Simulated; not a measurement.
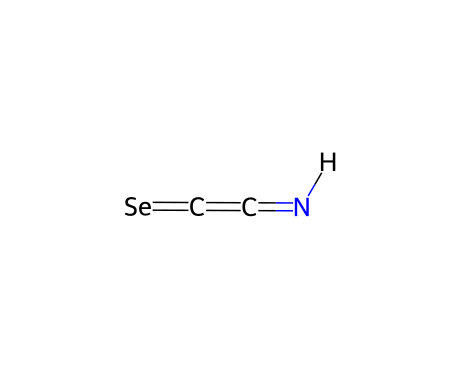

(Drawn from a calculation with the program.)

A structural formula.

Write the SMILES.

Answer. N=C=C=[Se]

Give the formula, hydrogens included.

Answer. C2HNSe.

Cost: the run behind this (5 atoms in its input) took 6.5 s on 2 threads of AMD EPYC 9B14. The host was shared with other jobs. The program was a development build.
